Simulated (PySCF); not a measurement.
C$_{2}$H$_{8}$F$_{2}$OSi$_{2}$: NMR shielding calculation

C$_{2}$H$_{8}$F$_{2}$OSi$_{2}$, computed with GIAO LC-wPBE/pcSseg-1 NMR shielding, non-relativistic, gas phase (PySCF 2.14.0).

The geometry comes from this level: PBE0-D3(BJ)/def2-SVP. Figures and captions count atoms from 1; the log counts them from 0 in places.

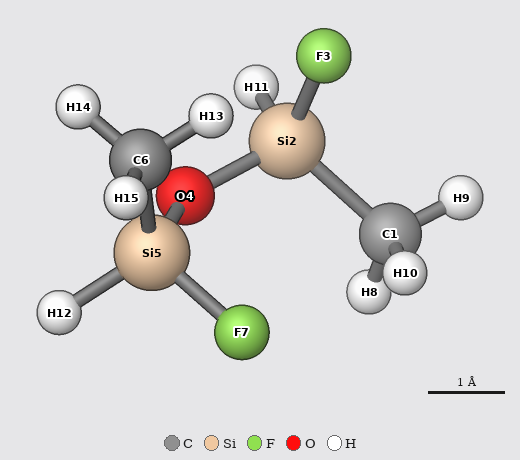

Fig. 1: The structure (ball-and-stick view, seen at a tilt; atoms are numbered from 1 in the order of the input). Bond lengths as drawn: C–H 1.10 Å, C–Si 1.85 Å, F–Si 1.63 Å, H–Si 1.48 Å and O–Si 1.65 Å.

### Input
```
{"job": {"xc": "LC-wPBE", "basis": "pcSseg-1", "kind": "nmr", "pop": false}, "charge": 0, "multiplicity": 1}
C      2.495916    -0.232132    -0.021269
Si     1.084612     0.685915     0.745160
F      0.365699    -0.287530     1.835177
O     -0.055713     1.061081    -0.391107
Si    -1.105196     0.262695    -1.387069
C     -2.489722    -0.487380    -0.416174
F     -0.258997    -0.934733    -2.098317
H      3.024017     0.406638    -0.745735
H      3.218959    -0.569384     0.736861
H      2.112357    -1.111202    -0.561716
H      1.456370     1.936733     1.447906
H     -1.528900     1.199490    -2.454418
H     -2.078616    -1.111856     0.392357
H     -3.106488     0.300098     0.044104
H     -3.138711    -1.110443    -1.050342
```

The first line tells a small driver script what to run in PySCF; the rest is the geometry in Å.

Launch command:
```bash
OMP_NUM_THREADS=1 python <driver script> task.json out
```

### Log
```
coarse grid: 13640 points
cycle   1  E = -934.4857651299  dE =  5.374e-01  |g| = 1.014e+00  |ddm| = 3.313e+00
cycle   2  E = -934.4882453271  dE = -2.480e-03  |g| = 1.106e+00  |ddm| = 1.214e+00
cycle   3  E = -934.6638664917  dE = -1.756e-01  |g| = 5.430e-02  |ddm| = 5.821e-01
cycle   4  E = -934.6646145425  dE = -7.481e-04  |g| = 2.784e-02  |ddm| = 7.867e-02
cycle   5  E = -934.6647774222  dE = -1.629e-04  |g| = 9.390e-03  |ddm| = 2.768e-02
cycle   6  E = -934.6647910396  dE = -1.362e-05  |g| = 2.969e-03  |ddm| = 8.100e-03
cycle   7  E = -934.6647925197  dE = -1.480e-06  |g| = 5.714e-04  |ddm| = 2.480e-03
final grid: 123664 points
cycle   8  E = -934.7501881095  dE = -4.646e-05  |g| = 1.038e-02  |ddm| = 2.001e-02
cycle   9  E = -934.7501891261  dE = -1.017e-06  |g| = 1.013e-02  |ddm| = 1.001e-02
cycle  10  E = -934.7502025070  dE = -1.338e-05  |g| = 9.688e-04  |ddm| = 4.928e-03
cycle  11  E = -934.7502026147  dE = -1.077e-07  |g| = 1.806e-04  |ddm| = 6.290e-04
cycle  12  E = -934.7502026220  dE = -7.321e-09  |g| = 9.659e-05  |ddm| = 2.308e-04
cycle  13  E = -934.7502026238  dE = -1.821e-09  |g| = 2.345e-05  |ddm| = 7.200e-05
cycle  14  E = -934.7502026240  dE = -1.191e-10  |g| = 6.565e-06  |ddm| = 2.428e-05
```

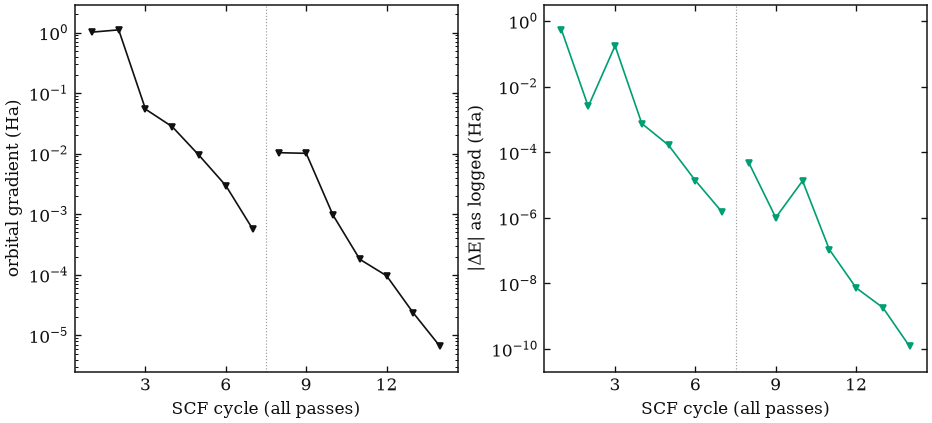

Fig. 2: Convergence of the self-consistent field: orbital gradient and size of the energy change against the SCF cycle. The dotted line marks the change from a coarse to the final integration grid. The first 7 cycles use a coarse grid, the final grid takes over at cycle 8, and the field converges after 14 cycles in all.

```
converged SCF energy = -934.7502026240

GIAO shielding tensors (ppm)
atom      isotropic    diamagn.    paramagn.     s11        s22        s33       span
  0 C      187.012     258.470     -71.458    180.840    184.394    195.802     14.962
  1 Si     355.723     880.907    -525.185    318.368    347.574    401.226     82.858
  2 F      336.900     474.272    -137.371    270.011    353.788    386.901    116.889
  3 O      238.010     402.930    -164.920    216.712    229.605    267.714     51.001
  4 Si     355.324     880.552    -525.228    317.165    347.731    401.077     83.911
  5 C      186.955     258.466     -71.511    180.779    184.141    195.945     15.166
  6 F      337.410     473.195    -135.784    270.671    353.713    387.847    117.176
  7 H       31.015      29.985       1.030     26.802     28.570     37.674     10.872
  8 H       31.046      28.927       2.119     26.634     27.828     38.677     12.042
  9 H       30.556      33.646      -3.090     25.591     29.821     36.257     10.667
 10 H       26.500      28.966      -2.466     23.146     23.694     32.660      9.513
 11 H       26.496      28.478      -1.983     23.130     23.722     32.636      9.506
 12 H       30.593      34.190      -3.597     25.676     29.785     36.317     10.641
 13 H       30.997      30.415       0.582     26.796     28.481     37.714     10.918
 14 H       31.028      28.388       2.640     26.624     27.853     38.606     11.982
```

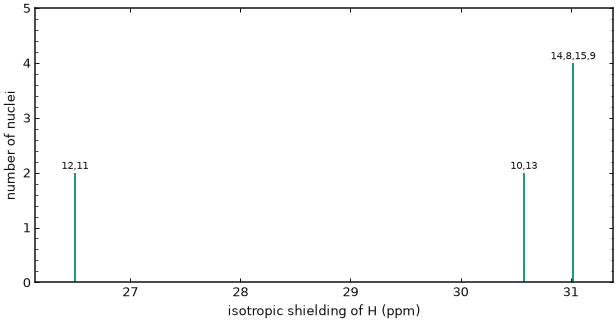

Fig. 3: Isotropic shieldings of the hydrogen nuclei in this fixed geometry, labelled by atom number; shielding grows to the right, so chemical shift grows to the left. The least shielded is H12 (26.5 ppm), the most shielded H9 (31.0 ppm).

### Summary

```csv
quantity,value
outcome,converged
total energy,−934.750203 hartree
HOMO,−11.75 eV
LUMO,3.55 eV
dipole moment,0.63 D
"isotropic shielding, C",187.0 to 187.0 ppm
"isotropic shielding, Si",355.3 to 355.7 ppm
"isotropic shielding, F",336.9 to 337.4 ppm
"isotropic shielding, O",238.0 ppm
"isotropic shielding, H",26.5 to 31.0 ppm
hardware,"1 CPU thread, shared host"
wall time,35 s
peak memory,0.99 GiB
```

Hardware used: one thread of Arm Neoverse V1. The machine was shared with other jobs.
